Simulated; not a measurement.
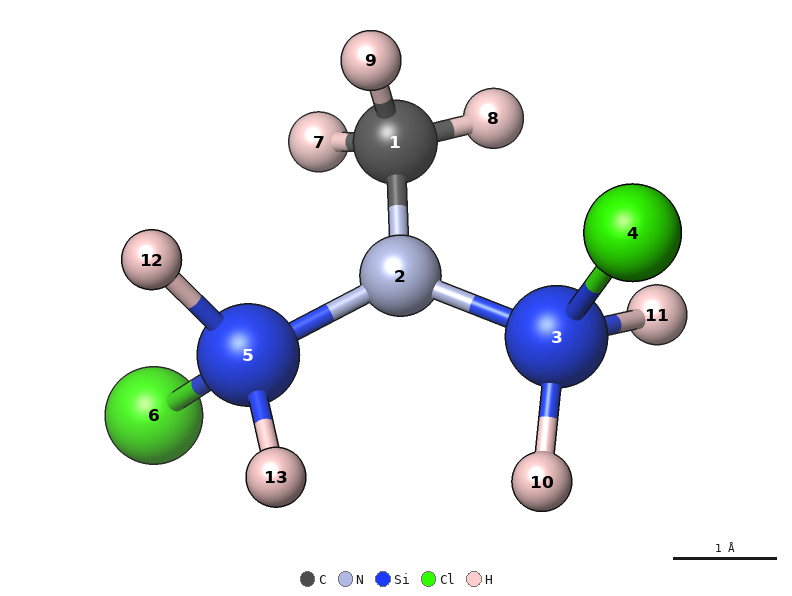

The computed structure is the end point of a PBE0-D4/def2-TZVP optimisation. No frequency run is at hand to confirm it as a minimum.

How are the neighbours of atom 5 arranged?

Si5 has 4 neighbours (N2 at 1.72, Cl6 at 2.06, H12 at 1.48, H13 at 1.48 Å); the arrangement is tetrahedral.

How are the neighbours of atom 2 arranged?

N2 has 3 neighbours (C1 at 1.47, Si3 at 1.71, Si5 at 1.72 Å); the arrangement is trigonal planar.

What is the geometry at C1?

C1 has 4 neighbours (N2 at 1.47, H7 at 1.09, H8 at 1.09, H9 at 1.09 Å); the arrangement is tetrahedral.

How are the neighbours of atom 3 arranged?

Si3 has 4 neighbours (N2 at 1.71, Cl4 at 2.06, H10 at 1.48, H11 at 1.48 Å); the arrangement is tetrahedral.

What is the dihedral angle C1–N2–Si5–Cl6?

69° in size, that is gauche.

The PBE0-D4/def2-TZVP relaxation behind this (13 atoms in its input) took 63 s on one NVIDIA H100 GPU, with 2 threads of AMD EPYC 7R13. The host and GPU were shared, so the time is rough. The program was a development build.
